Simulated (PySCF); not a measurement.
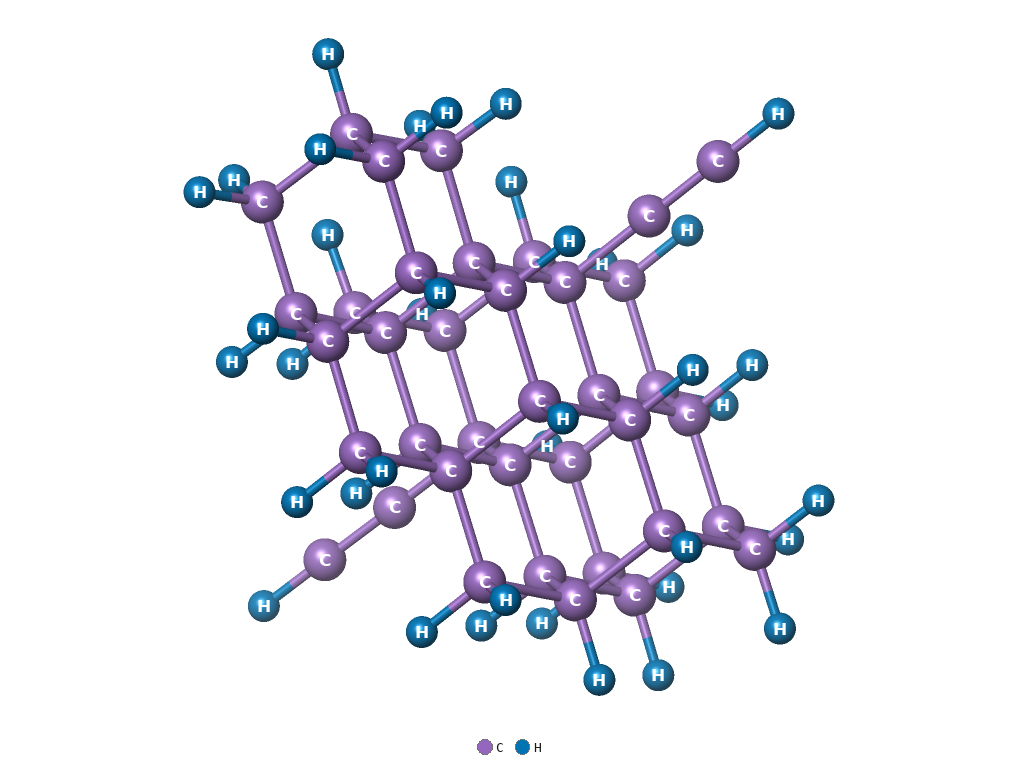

The computed structure is the end point of a GFN2-xTB optimisation. No frequency run is at hand to confirm it as a minimum. Properties computed with LC-wPBE/6-31G* in dichloromethane (IEF-PCM) (PySCF 2.14.0). Excitations: vertical, Tamm–Dancoff approximation.

Computed properties:

The species is C38H38.
- dipole moment: 0.18 D
- HOMO energy (Kohn–Sham orbital): −8.85 eV
- LUMO energy (Kohn–Sham orbital): 4.01 eV
- HOMO–LUMO gap: 12.86 eV
- lowest vertical singlet excitation: 6.89 eV
- its oscillator strength: 0.000
- brightest of the 8 lowest singlets: 9.01 eV
- its oscillator strength: 0.02

The PySCF run behind this (76 atoms in its input) took 1.7 min (wall time) on 4 threads of Intel Xeon Platinum 8375C, with a peak memory of 3.7 GiB. The host was shared, so the time is rough.
